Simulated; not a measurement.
**C$_{2}$H$_{10}$N$_{2}$Ti (SMILES [CH3][Ti]([CH3])([NH2])[NH2]): density, localisation and related maps**

The calculation's input:

```
crystal:
  periodic: [false, false, false]
  atoms:
    - {symbol: C, position_ang: [-1.822491, 0.278722, 0.285690]}
    - {symbol: C, position_ang: [0.827402, -1.728086, 0.494645]}
    - {symbol: N, position_ang: [1.117229, 1.436868, 0.667798]}
    - {symbol: "N", position_ang: [0.422830, 0.236941, -2.076039]}
    - {symbol: Ti, position_ang: [0.178393, 0.102828, -0.233438]}
    - {symbol: H, position_ang: [-2.261726, 1.204324, -0.124801]}
    - {symbol: H, position_ang: [-1.944678, 0.294102, 1.382407]}
    - {symbol: H, position_ang: [-2.374302, -0.588695, -0.118999]}
    - {symbol: H, position_ang: [0.770090, -1.757355, 1.596380]}
    - {symbol: H, position_ang: [1.871049, -1.928432, 0.196490]}
    - {symbol: H, position_ang: [0.179949, -2.524601, 0.085936]}
    - {symbol: H, position_ang: [1.087588, 1.504036, 1.683747]}
    - {symbol: H, position_ang: [1.704896, 2.174973, 0.292096]}
    - {symbol: H, position_ang: [1.138678, -0.249913, -2.611054]}
    - {symbol: H, position_ang: [-0.187020, 0.753056, -2.706628]}
basis:
  gaussian: {orbitals: def2-SVPD}
hamiltonian: {xc: {name: PBE0}}
output: {forces: true, orbitals: {seedname: orbitals}}
```

Launched as:

```sh
dft run input.yaml --threads 2 --pin off --max-ram 6090MiB --events-out events.jsonl --progress --plain --runs-dir runs
```

Geometry: PBE0-D4/def2-SVP.

These are results of an electronic-structure code, isolated molecule in a Gaussian basis; Kohn-Sham density functional theory, functional PBE0, not measurements.

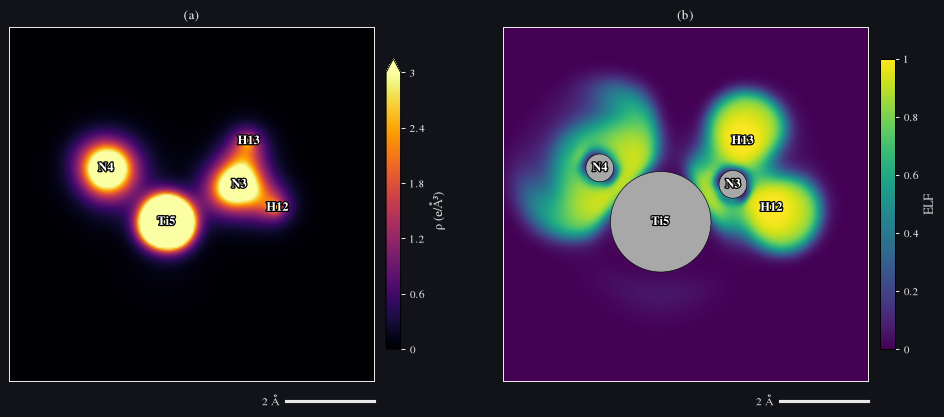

Figure 1. (a) electron density; (b) electron localisation function on the plane of atoms H12, N3 and H13. Grey discs cover the atomic cores in the ELF map.

> Describe what can be read from this map.

The section cuts through N, Ti and H sites. Ti–N (1.86 Å): the density is about 0.96 e/Å³ at the midpoint; the ELF peaks at about 0.90 in the valence shell of N, 0.6 Å from its nucleus, and is about 0.30 at the midpoint. N–H (1.02 Å): ρ is about 2.7 e/Å³ halfway; the ELF climbs to about 1 towards the hydrogen, as it does in any bond to H (a covalent bond by its length).

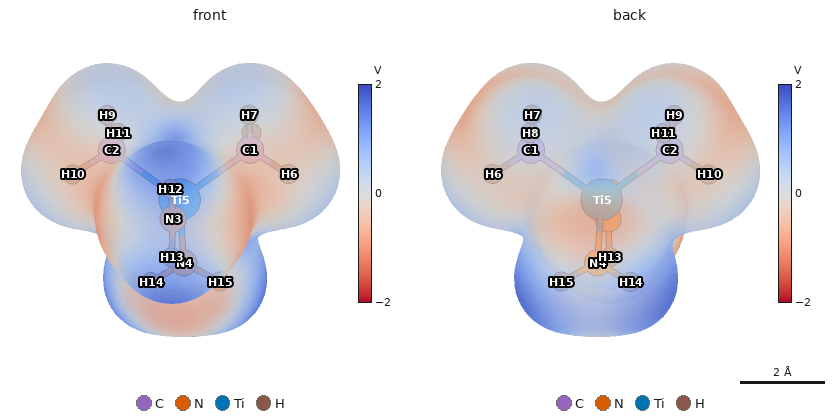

Figure 2. The molecular electrostatic potential painted on the density surface at 0.002 e/bohr³, seen from the front and from behind; red is negative and blue positive.

> Where is the surface potential most negative and most positive?

The most negative region (about −0.9 V, or −21 kcal/mol for a unit charge) lies over N3, the most positive (about +1.6 V, or +37 kcal/mol for a unit charge) over H12, H14 and H15.

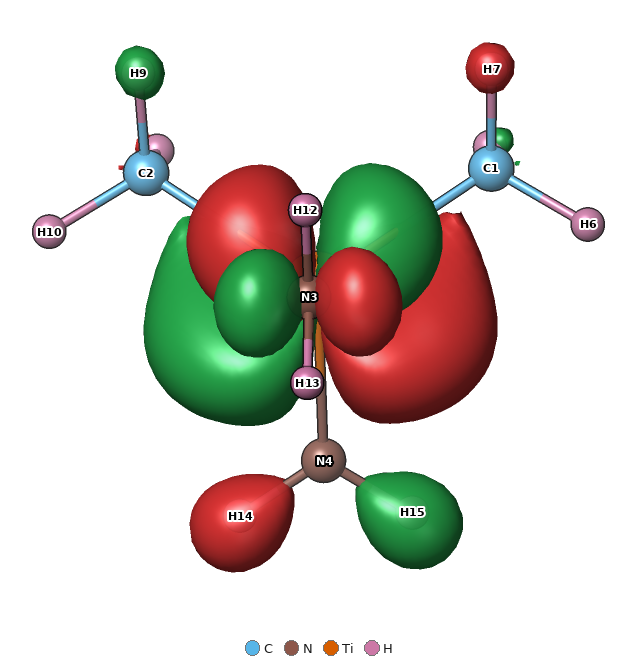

Figure 3. One frontier orbital at ±0.1 Å⁻³ᐟ² (green and red are the two phases), seen across its widest extent.

> Which orbital is it: HOMO or LUMO?

The LUMO, at −1.00 eV. By Hirshfeld shares it lies mainly on Ti5 (about 75 %).

Run time: the run behind this (15 atoms in its input) needed 7.5 s of wall time on 2 threads of Intel Xeon Platinum 8488C (Sapphire Rapids). The host was shared with other jobs. The program was a development build.
